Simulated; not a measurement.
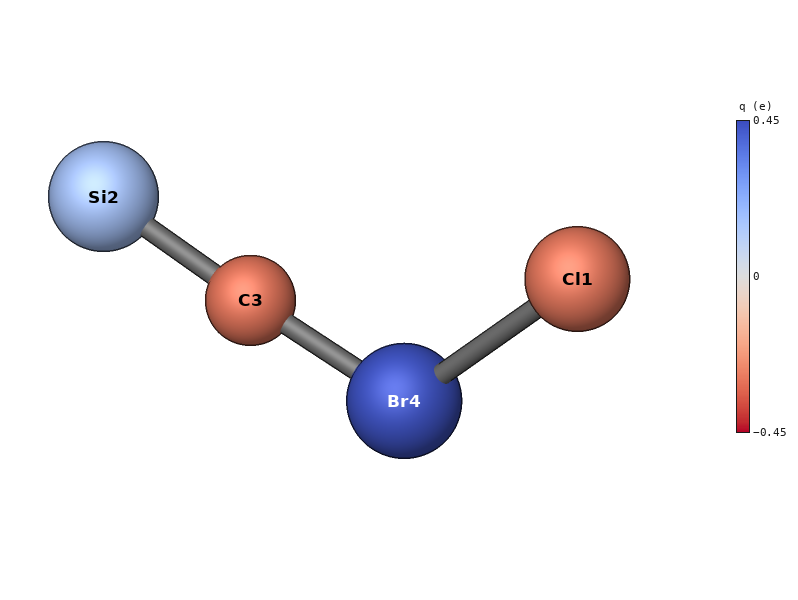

Atoms are coloured by their Mulliken charges. The computed structure is the end point of a PBE0-D4/def2-TZVP optimisation. No frequency run is at hand to confirm it as a minimum. Method: RKS PBE0-D4/def2-TZVP.

Give the Mulliken charges atom by atom.

```
atom  value (e)
 Cl1      −0.29
 Si2       0.15
  C3      −0.29
 Br4       0.43
```

Mulliken values depend strongly on the basis set and can even reverse the polarity of a bond.

Time and hardware: the PBE0-D4/def2-TZVP run behind this (4 atoms in its input) needed 39 s of wall time on 2 threads of Arm Neoverse V1. The host was shared, so the time is rough. The program was a development build.
